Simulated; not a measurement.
The calculation's input:

```
crystal:
  periodic: [false, false, false]
  atoms:
    - {symbol: C, position_ang: [-0.765339, 1.198522, 0.452017]}
    - {symbol: Al, position_ang: [0.640915, -1.356968, -2.238091]}
    - {symbol: S, position_ang: [1.592577, 0.531870, -1.957914]}
    - {symbol: Si, position_ang: [0.641450, 0.108152, -0.040756]}
    - {symbol: H, position_ang: [-1.294436, 0.770565, 1.318981]}
    - {symbol: H, position_ang: [0.175505, -2.638309, -2.976473]}
    - {symbol: H, position_ang: [1.601281, -0.328492, 0.993850]}
    - {symbol: H, position_ang: [-0.356323, 2.180021, 0.748127]}
    - {symbol: H, position_ang: [0.013782, -1.302394, -0.524504]}
    - {symbol: H, position_ang: [-1.473681, 1.353302, -0.375236]}
basis:
  gaussian:
    orbitals: def2-TZVPD
hamiltonian:
  xc: {name: PBE0}
output:
  forces: true
  orbitals: {seedname: orbitals}
magnetization:
  spin_polarized: false
  initial_magnetization: 0
total_charge: 1
```

Launched as:

```sh
dft run input.yaml --threads 2 --pin off --max-ram 4350MiB --events-out events.jsonl --progress --plain --runs-dir runs
```

Geometry: B3LYP-D3(BJ)/def2-SVP.

Level of theory: isolated molecule in a Gaussian basis; Kohn-Sham density functional theory, functional PBE0.

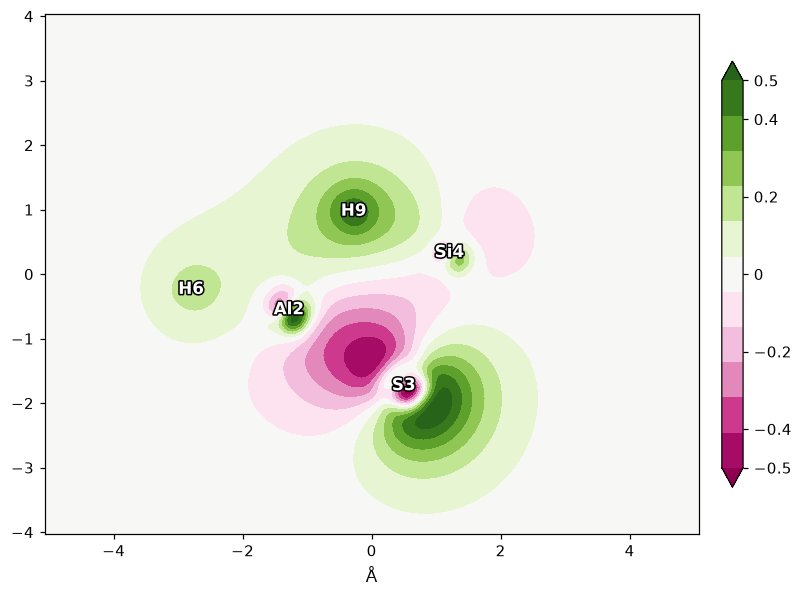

CH6AlSSi (charge +1). The HOMO−1 on the plane of atoms Si4, Al2 and H9 (values in Å⁻³ᐟ²; the overall sign is arbitrary).

Question: Where does this orbital lie, and at what energy?

Answer: Its weight (Hirshfeld) is mainly on S3 (about 55 %), Al2 (about 15 %), H9 (about 10 %) and Si4 (about 10 %). Its energy is −14.14 eV.

Time and hardware: the run behind this (10 atoms in its input) took 8.4 s of wall time on 2 threads of Arm Neoverse V1. The host was shared, and the program was a development build.
